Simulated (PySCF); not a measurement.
**C5H8N2Si: density, localisation and related maps**

| atom | x (Å) | y (Å) | z (Å) |
| --- | --- | --- | --- |
| C | 3.1579 | -0.5999 | 0.2093 |
| C | 2.0067 | -0.9284 | 0.2129 |
| C | 0.6073 | -1.2761 | 0.2209 |
| Si | -0.4867 | 0.2529 | -0.1272 |
| C | -2.3438 | -0.0678 | 0.0701 |
| N | 0.0163 | 1.4700 | 0.9789 |
| C | -0.2177 | 0.7038 | -1.9366 |
| N | -0.0624 | 0.9945 | -3.0340 |
| H | 4.1749 | -0.3447 | 0.2050 |
| H | 0.3549 | -1.6935 | 1.1978 |
| H | 0.4314 | -2.0538 | -0.5250 |
| H | -2.9064 | 0.8517 | -0.0548 |
| H | -2.7075 | -0.7737 | -0.6703 |
| H | -2.5756 | -0.4656 | 1.0531 |
| H | 0.9996 | 1.5818 | 1.1681 |
| H | -0.4563 | 2.3579 | 1.0205 |

Geometry: GFN2-xTB.

Theory: CAM-B3LYP/def2-SVPD, SCF density, gas phase (PySCF 2.14.0).

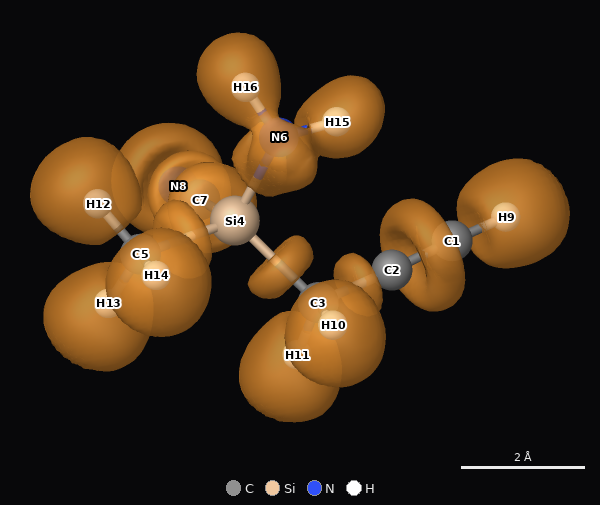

Figure 1. Isosurface of the electron localisation function at 0.8 (orange), seen at a tilt. Only the valence region is drawn (cores and ρ < 0.01 e/Å³ removed).

> Identify the bonds, lone pairs and shells in this picture.

The ELF exceeds this value in two regions between bonded C–C atoms (shared pairs), one region between bonded C–N atoms (shared pairs), three regions between bonded C–Si atoms (shared pairs), six regions around hydrogen nuclei, one lobe on N, pointing away from the bonds (lone pairs) and one joined region spread over several atoms (H, N), in which their bonds and any lone pairs are merged. Along the contacts the grid gives the following. C–N (1.15 Å): the ELF peaks at about 0.90 between the atoms; a multiple bond. C–C (1.20 Å): the ELF peaks at about 0.85 between the atoms: a short, multiple covalent bond.

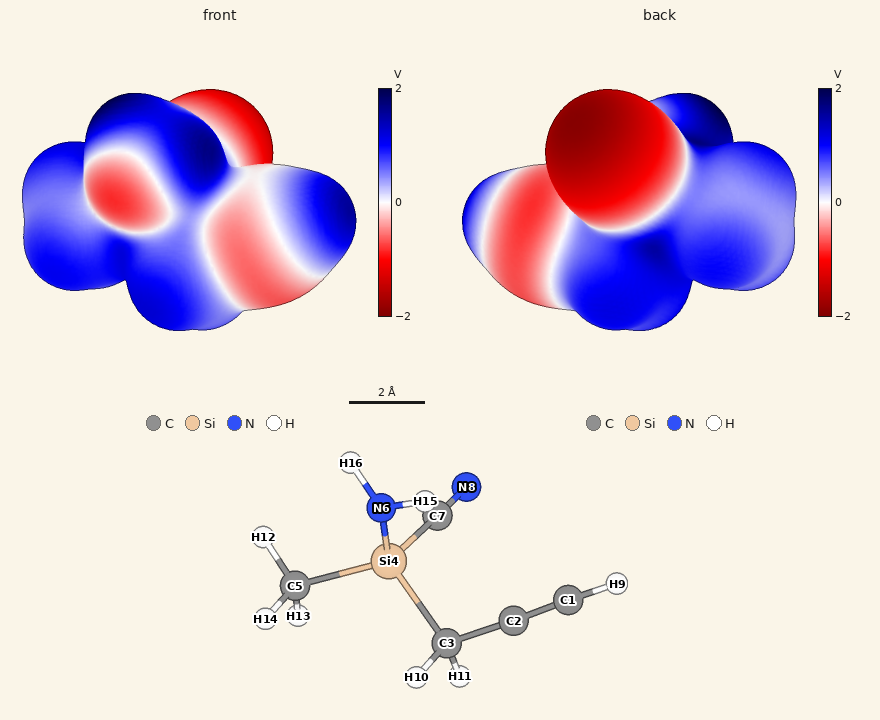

Figure 2. The molecular electrostatic potential painted on the density surface at 0.002 e/bohr³, seen from the front and from behind; the colour scale runs from red (negative) to blue (positive). The bare structure is drawn below in the same view.

> Where is the surface potential most negative and most positive?

The most negative region (about −1.9 V) lies over N8, the most positive (about +1.9 V) over H16. N8 is a likely acceptor of a hydrogen bond.

> How polar is the molecule by this calculation?

Its dipole moment is 3.85 D.

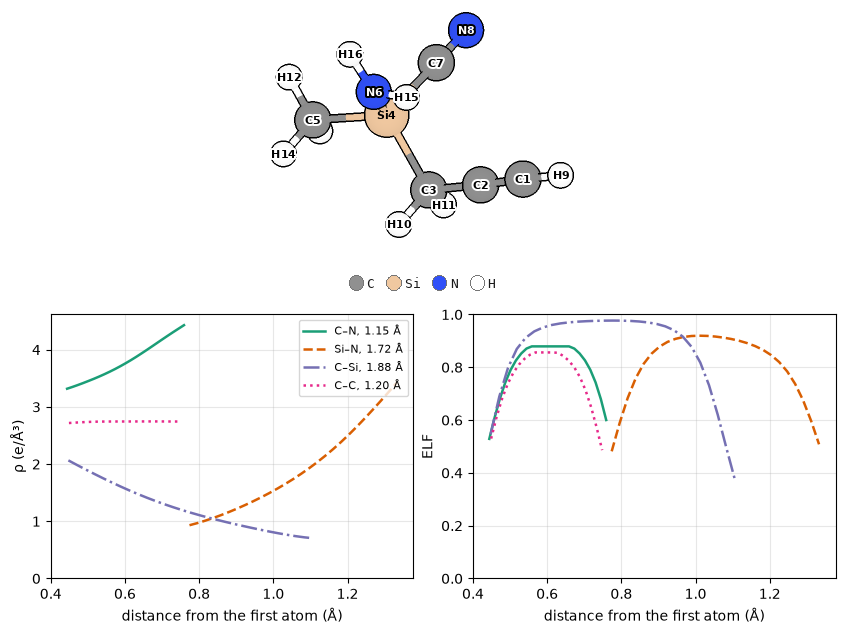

Figure 3. Total electron density and ELF along straight lines between neighbouring atoms. The curves leave out the atomic cores. The structure is drawn too.

> What can be read from the curves?

C–N (1.15 Å): the density is about 3.7 e/Å³ at the midpoint; the ELF peaks at about 0.90 between the atoms (a short, multiple covalent bond).
Si–N (1.72 Å): the density is about 1.1 e/Å³ at the midpoint; the ELF peaks at about 0.90 between the atoms; a polar covalent bond.
C–Si (1.88 Å): ρ at the midpoint is about 0.88 e/Å³; the ELF peaks at about 1 between the atoms: a shared electron pair.
C–C (1.20 Å): the density is about 2.7 e/Å³ at the midpoint; the ELF peaks at about 0.85 between the atoms: a multiple bond.

Timing: the TDDFT CAM-B3LYP/def2-SVPD run behind this (16 atoms in its input) took 2.1 min (wall time) on one thread of Arm Neoverse N1, with a peak memory of 1.1 GiB. The host was shared with other jobs, which can slow a run.
